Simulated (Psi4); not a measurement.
## PH3O: property calculation (part 1 of 2)

PH3O, computed with OMP2/aug-cc-pVDZ-DK, RHF, DKH2 (Psi4 1.11).

The geometry comes from this level: GFN2-xTB.

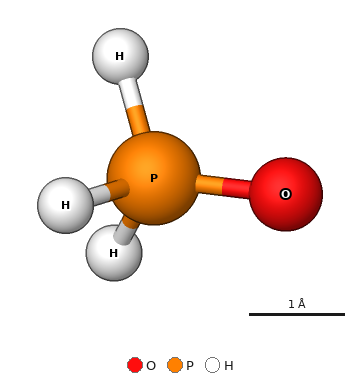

Fig. 1: The structure (ball-and-stick view, seen at a tilt). Bond lengths as drawn: H–P 1.39 Å and O–P 1.45 Å.

**Summary**

```tsv
quantity	value
outcome	converged
total energy	−418.544643 hartree
SCF energy	−418.201276 hartree
MP2 energy	−418.538558 hartree
correlation energy	−0.343368 hartree
basis functions	77
HOMO of the SCF reference	−12.07 eV
LUMO of the SCF reference	0.74 eV
hardware	1 thread of Intel Xeon @ 2.90GHz (Ice Lake), 16 GiB of memory available, shared host
wall time	11 s
peak memory	0.29 GiB
```

**Input (h3op.dat)**
```
memory 1.6 GB

molecule m {
  0 1
  O     -1.381960    -0.328270     0.532950
  P     -0.058510    -0.014650     0.022530
  H      0.807060     0.564860     0.939400
  H      0.663660    -1.098320    -0.454890
  H     -0.030250     0.876380    -1.039990
  symmetry c1
}

set {
  scf_type df
  freeze_core true
  mp2_type df
  relativistic dkh
  dkh_order 2
}

result, w = energy('omp2/aug-cc-pVDZ-DK', return_wfn=True)
oeprop(w, 'MBIS_CHARGES', 'ESP_AT_NUCLEI', 'MULLIKEN_CHARGES', title='OMP2')
```

Command:
```bash
psi4 -n 1 h3op.dat h3op.out
```

**The program's output**
```
Psi4 1.11 release

Relativistic analytic gradients are not implemented yet, re-routing to finite differences.
    For method 'OMP2', SCF Algorithm Type (re)set to DISK_DF.

   => Loading Basis Set <=

    Name: AUG-CC-PVDZ-DK
    Role: ORBITAL
    Keyword: BASIS

         ---------------------------------------------------------
                                   SCF
                              RHF Reference
                        1 Threads,   1525 MiB Core
         ---------------------------------------------------------

  ==> Geometry <==

    Molecular point group: c1
    Full point group: C1

    Geometry (in Angstrom), charge = 0, multiplicity = 1:

       Center              X                  Y                   Z               Mass
    ------------   -----------------  -----------------  -----------------  -----------------
         O           -0.932592158699    -0.221076916854     0.359672762308    15.994914619570
         P            0.390857841301     0.092543083146    -0.150747237692    30.973761998420
         H            1.256427841301     0.672053083146     0.766122762308     1.007825032230
         H            1.113027841301    -0.991126916854    -0.628167237692     1.007825032230
         H            0.419117841301     0.983573083146    -1.213267237692     1.007825032230

  Running in c1 symmetry.

  Rotational constants: A =      3.54125  B =      0.60231  C =      0.60213 [cm^-1]
  Rotational constants: A = 106164.02454  B =  18056.87786  C =  18051.37448 [MHz]
  Nuclear repulsion =   66.903001425581039

  Charge       = 0
  Multiplicity = 1
  Electrons    = 26
  Nalpha       = 13
  Nbeta        = 13

  ==> Algorithm <==

  SCF Algorithm Type is DISK_DF.
  DIIS enabled.
  MOM disabled.
  Fractional occupation disabled.
  Guess Type is SAD.
  Energy threshold   = 1.00e-08
  Density threshold  = 1.00e-08
  Integral threshold = 1.00e-12

  ==> Primary Basis <==

  Basis Set: AUG-CC-PVDZ-DK
    Blend: AUG-CC-PVDZ-DK
    Number of shells: 35
    Number of basis functions: 77
    Number of Cartesian functions: 81
    Spherical Harmonics?: true
    Max angular momentum: 2

   => Loading Basis Set <=

    Name: (AUG-CC-PVDZ-DK AUX)
    Role: JKFIT
    Keyword: DF_BASIS_SCF

   => Loading Basis Set <=

    Name: (AUG-CC-PVDZ-DK AUX)
    Role: DECON
    Keyword: BASIS_RELATIVISTIC

  ==> Integral Setup <==

  ==> DiskDFJK: Density-Fitted J/K Matrices <==

    J tasked:                  Yes
    K tasked:                  Yes
    wK tasked:                  No
    Integrals threads:           1
    Memory [MiB]:             1144
    Algorithm:                Core
    Integral Cache:           SAVE
    Schwarz Cutoff:          1E-12
    Fitting Condition:       1E-10

   => Auxiliary Basis Set <=

  Basis Set: (AUG-CC-PVDZ-DK AUX)
    Blend: DEF2-UNIVERSAL-JKFIT
    Number of shells: 81
    Number of basis functions: 259
    Number of Cartesian functions: 308
    Spherical Harmonics?: true
    Max angular momentum: 4

    Computing 2-order Douglas-Kroll-Hess integrals.
    Adding Douglas-Kroll-Hess corrections to the potential integrals.
  Minimum eigenvalue in the overlap matrix is 2.7488460268E-04.
  Reciprocal condition number of the overlap matrix is 3.5255737763E-05.
    Using symmetric orthogonalization.

  ==> Pre-Iterations <==

  SCF Guess: Superposition of Atomic Densities via on-the-fly atomic UHF (no occupation information).

   -------------------------
    Irrep   Nso     Nmo
   -------------------------
     A         77      77
   -------------------------
    Total      77      77
   -------------------------

  ==> Iterations <==

                           Total Energy        Delta E     RMS |[F,P]|

   @DF-RHF iter SAD:  -417.90707847465296   -4.17907e+02   0.00000e+00
   @DF-RHF iter   1:  -418.04865952564262   -1.41581e-01   7.21186e-03 DIIS/ADIIS
   @DF-RHF iter   2:  -418.11285680630590   -6.41973e-02   6.13716e-03 DIIS/ADIIS
   @DF-RHF iter   3:  -418.19979698407008   -8.69402e-02   4.87576e-04 DIIS/ADIIS
   @DF-RHF iter   4:  -418.20122911013038   -1.43213e-03   6.95346e-05 DIIS
   @DF-RHF iter   5:  -418.20127283129762   -4.37212e-05   1.59336e-05 DIIS
   @DF-RHF iter   6:  -418.20127537664473   -2.54535e-06   4.45383e-06 DIIS
   @DF-RHF iter   7:  -418.20127552768497   -1.51040e-07   1.43456e-06 DIIS
   @DF-RHF iter   8:  -418.20127554595433   -1.82694e-08   2.62034e-07 DIIS
   @DF-RHF iter   9:  -418.20127554656318   -6.08850e-10   3.15967e-08 DIIS
   @DF-RHF iter  10:  -418.20127554657256   -9.37916e-12   5.21627e-09 DIIS
  Energy and wave function converged.

  ==> Post-Iterations <==

    Orbital Energies [Eh]
    ---------------------

    Doubly Occupied:

       1A    -80.269165     2A    -20.527372     3A     -7.620124
       4A     -5.479746     5A     -5.478558     6A     -5.478553
       7A     -1.319793     8A     -0.871821     9A     -0.619701
      10A     -0.619309    11A     -0.564526    12A     -0.443737
      13A     -0.443611

    Virtual:

      14A      0.027322    15A      0.059908    16A      0.059997
      17A      0.068886    18A      0.104380    19A      0.104554
      20A      0.154232    21A      0.180574    22A      0.203326
      23A      0.203513    24A      0.247364    25A      0.269755
      26A      0.269785    27A      0.293753    28A      0.331628
      29A      0.331737    30A      0.376932    31A      0.377089
      32A      0.441529    33A      0.447526    34A      0.476514
      35A      0.476606    36A      0.504558    37A      0.541601
      38A      0.590086    39A      0.590495    40A      0.602185
      41A      0.608358    42A      0.608737    43A      0.836493
      44A      0.861130    45A      0.861224    46A      0.899416
      47A      0.899474    48A      0.899695    49A      0.988489
      50A      0.988799    51A      1.138228    52A      1.138425
      53A      1.289800    54A      1.296539    55A      1.303436
      56A      1.303532    57A      1.399559    58A      1.399968
      59A      1.616901    60A      1.683849    61A      1.683957
      62A      1.719662    63A      1.797831    64A      1.927017
      65A      1.928111    66A      2.034337    67A      2.119247
      68A      2.119984    69A      2.289506    70A      2.414317
      71A      2.415575    72A      2.962225    73A      3.709923
      74A      3.710025    75A      3.782705    76A      3.782747
      77A      3.850663

    Final Occupation by Irrep:
              A
    DOCC [    13 ]
    NA   [    13 ]
    NB   [    13 ]

  @DF-RHF Final Energy:  -418.20127554657256

   => Energetics <=

    Nuclear Repulsion Energy =             66.9030014255810386
    One-Electron Energy =                -710.7365232776074890
    Two-Electron Energy =                 225.6322463054539185
    Total Energy =                       -418.2012755465725604

Computation Completed

Properties will be evaluated at   0.000000,   0.000000,   0.000000 [a0]

Properties computed using the SCF density matrix

 Multipole Moments:

 ------------------------------------------------------------------------------------
     Multipole            Electronic (a.u.)      Nuclear  (a.u.)        Total (a.u.)
 ------------------------------------------------------------------------------------

 L = 1.  Multiply by 2.5417464519 to convert [e a0] to [Debye]
 Dipole X            :         -0.7491696            2.2501042            1.5009346
 Dipole Y            :         -0.1821146            0.5367392            0.3546246
 Dipole Z            :          0.2886163           -0.8676454           -0.5790291
 Magnitude           :                                                    1.6473730

 ------------------------------------------------------------------------------------

	total time  =          1 seconds =       0.02 minutes
  Constructing Basis Sets for DFOCC...

   => Loading Basis Set <=

    Name: (AUG-CC-PVDZ-DK AUX)
    Role: JKFIT
    Keyword: DF_BASIS_SCF

   => Loading Basis Set <=

    Name: (AUG-CC-PVDZ-DK AUX)
    Role: RIFIT
    Keyword: DF_BASIS_CC

  Module DFOCC Options:
  ----------------------------------------------------------------------------
  ACTIVE                        => (empty)
  BASIS_RELATIVISTIC            => (empty)
  BENCH                         => (empty)
  CC_DIIS_MAX_VECS              => (empty)
  CC_DIIS_MIN_VECS              => (empty)
  CC_LAMBDA                     => (empty)
  CC_MAXITER                    => (empty)
  CC_TYPE                       => (empty)
  CHOLESKY                      => FALSE           !
  CHOLESKY_TOLERANCE            => (empty)
  CI_TYPE                       => (empty)
  COMPUT_S2                     => (empty)
  CUBEPROP_BASIS_FUNCTIONS      => (empty)
  CUBEPROP_FILEPATH             => (empty)
  CUBEPROP_ISOCONTOUR_THRESHOLD => (empty)
  CUBEPROP_ORBITALS             => (empty)
  CUBEPROP_TASKS                => (empty)
  CUBIC_BASIS_TOLERANCE         => (empty)
  CUBIC_BLOCK_MAX_POINTS        => (empty)
  CUBIC_GRID_OVERAGE            => (empty)
  CUBIC_GRID_SPACING            => (empty)
  CUTOFF                        => (empty)
  DDX                           => (empty)
  DEBUG                         => (empty)
  DERTYPE                       => (empty)
  DF_BASIS_CC                   => (empty)
  DIE_IF_NOT_CONVERGED          => (empty)
  DKH_ORDER                     => 2               !
  DOCC                          => (empty)
  DO_DIIS                       => (empty)
  DO_LEVEL_SHIFT                => (empty)
  DO_SCS                        => FALSE           !
  DO_SOS                        => FALSE           !
  E3_SCALE                      => (empty)
  EKT_IP                        => (empty)
  EXTERNAL_POTENTIAL_SYMMETRY   => (empty)
  E_CONVERGENCE                 => 1e-06           !
  FREEZE_CORE                   => TRUE            !
  FREEZE_CORE_POLICY            => (empty)
  FROZEN_DOCC                   => (empty)
  FROZEN_UOCC                   => (empty)
  HESS_TYPE                     => (empty)
  INTEGRAL_CUTOFF               => (empty)
  INTEGRAL_PACKAGE              => (empty)
  LEVEL_SHIFT                   => (empty)
  LINEQ_SOLVER                  => (empty)
  LITERAL_CFOUR                 => (empty)
  LS_THC_BASIS_TOLERANCE        => (empty)
  LS_THC_DF                     => (empty)
  LS_THC_PRUNING_SCHEME         => (empty)
  LS_THC_RADIAL_POINTS          => (empty)
  LS_THC_SPHERICAL_POINTS       => (empty)
  LS_THC_S_EPSILON              => (empty)
  LS_THC_WEIGHTS_TOLERANCE      => (empty)
  MAT_NUM_COLUMN_PRINT          => (empty)
  MAX_MOGRAD_CONVERGENCE        => (empty)
  MAX_RADIAL_MOMENT             => (empty)
  MBIS_D_CONVERGENCE            => (empty)
  MBIS_MAXITER                  => (empty)
  MBIS_PRUNING_SCHEME           => (empty)
  MBIS_RADIAL_POINTS            => (empty)
  MBIS_SPHERICAL_POINTS         => (empty)
  MOLDEN_WITH_VIRTUAL           => (empty)
  MOLDEN_WRITE                  => (empty)
  MO_DIIS_NUM_VECS              => (empty)
  MO_MAXITER                    => (empty)
  MO_STEP_MAX                   => (empty)
  MP2_AMP_TYPE                  => (empty)
  MP2_OS_SCALE                  => (empty)
  MP2_SOS_SCALE                 => (empty)
  MP2_SOS_SCALE2                => (empty)
  MP2_SS_SCALE                  => (empty)
  MP2_TYPE                      => DF              !
  MP_TYPE                       => (empty)
  NAT_ORBS                      => FALSE           !
  NUM_FROZEN_DOCC               => (empty)
  NUM_FROZEN_UOCC               => (empty)
  NUM_GPUS                      => (empty)
  OCC_ORBS_PRINT                => (empty)
  OEPROP                        => (empty)
  OO_SCALE                      => (empty)
  OPT_METHOD                    => (empty)
  ORBITAL_OPTIMIZER_PACKAGE     => (empty)
```
